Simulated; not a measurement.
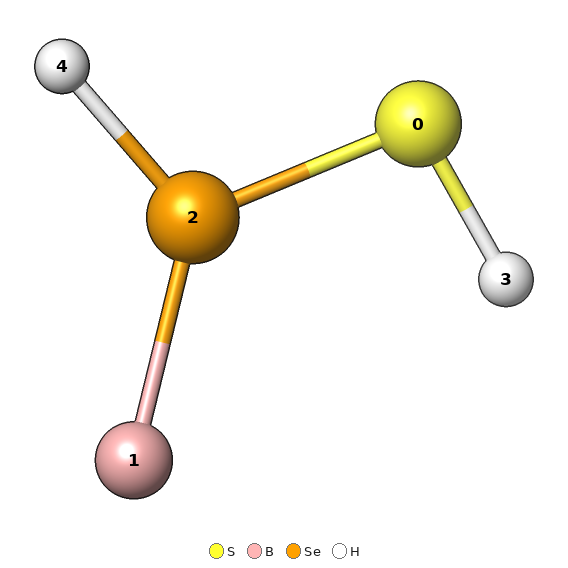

The structure as it stands in the input. Atoms are numbered from 0, in the order of the input.

Input file:

```yaml
crystal:
  periodic: [false, false, false]
  atoms:
    - {symbol: S, position_ang: [-0.988723, 0.928291, -0.403330]}
    - {symbol: B, position_ang: [0.840669, -1.760925, 0.252128]}
    - {symbol: Se, position_ang: [0.515853, 0.086420, 0.263753]}
    - {symbol: H, position_ang: [-1.634299, -0.173570, -0.826252]}
    - {symbol: H, position_ang: [1.453780, 1.127728, 0.825954]}
basis:
  gaussian: {orbitals: def2-SVPD}
total_charge: -1
hamiltonian: {xc: pbe, dispersion: d4}
relax: {f_tol: 0.03, max_steps: 250}
```

It was started with:

```sh
dft run in.yaml --threads 2 --pin off --events-out ev --progress --plain --max-ram 4352MiB
```

Result (its end):

```
mean field -76864.98982443 eV, -2824.7362750863 hartree, gradient 1.8e-5 eV, S^2 0.000000; 4 other end points of the search recorded, 0 dependent functions left out
the calculation of the forces begins
reference -76864.98987137 eV, -2824.7362768116 hartree; 29, 29 occupied and 75, 75 virtual orbitals, 1008 factors
Total energy: -76865.10798205 eV, -2824.7406172989 hartree
Atom 0 at    -1.585769     1.527332    -0.643272 Å, force    -0.006879     0.003305    -0.003101 eV/Å
Atom 1 at     2.062385    -1.868965     0.847579 Å, force    -0.003242     0.005747    -0.001070 eV/Å
Atom 2 at     0.688069    -0.602069     0.284778 Å, force     0.024903     0.013500     0.013604 eV/Å
Atom 3 at    -2.396422     0.546802    -1.136692 Å, force     0.001143     0.003236     0.000869 eV/Å
Atom 4 at     1.419018     0.604844     0.759861 Å, force    -0.015924    -0.025789    -0.010303 eV/Å
Dipole moment:     0.569082    -0.391811     0.245454 e Å
```

Cost: the calculation behind this (5 atoms in its input) took 25 s of wall time on 2 threads of Arm Neoverse V2. The host was shared, and the program was a development build.
